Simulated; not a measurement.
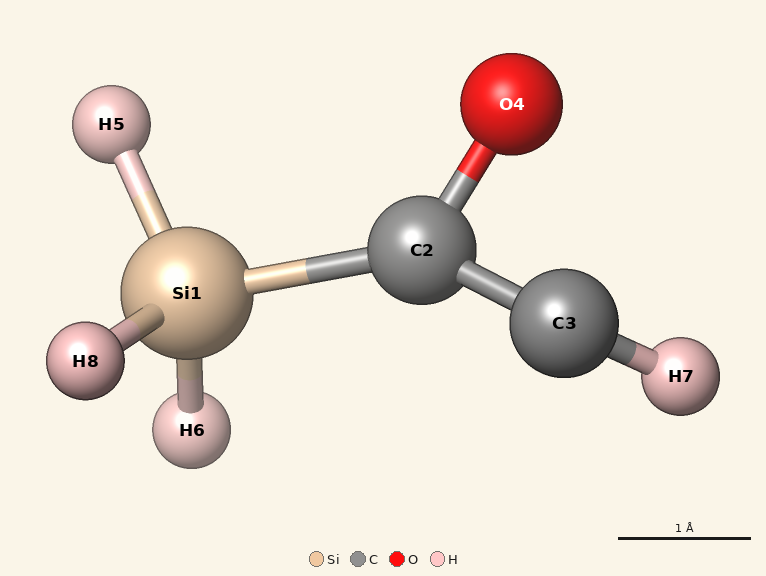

Orthographic view. Distant atoms are faded towards the background colour. The geometry was computed by an optimisation with PBE-D4/def2-SVP. No frequency run is at hand to confirm it as a minimum.

Write a Z-matrix (Å, degrees) in the order of the atom numbers, with these reference atoms: 2 to 1; 3 to 2, 1; 4 to 2, 3, 1; 5 to 1, 2, 4; 6 to 1, 5, 2; 7 to 3, 2, 4; 8 to 1, 5, 6.

```
Si 
C    1   1.906
C    2   1.361   1   144.1
O    2   1.306   3    85.6   1   174.0
H    1   1.499   2   108.3   4     2.2
H    1   1.502   5   110.9   2  -118.5
H    3   1.104   2   125.6   4   -86.1
H    1   1.500   5   111.3   6  -122.7
```

Timing: the run behind this (8 atoms in its input) took 23 s of wall time on 2 threads of Arm Neoverse V2. The host was shared, and the program was a development build.
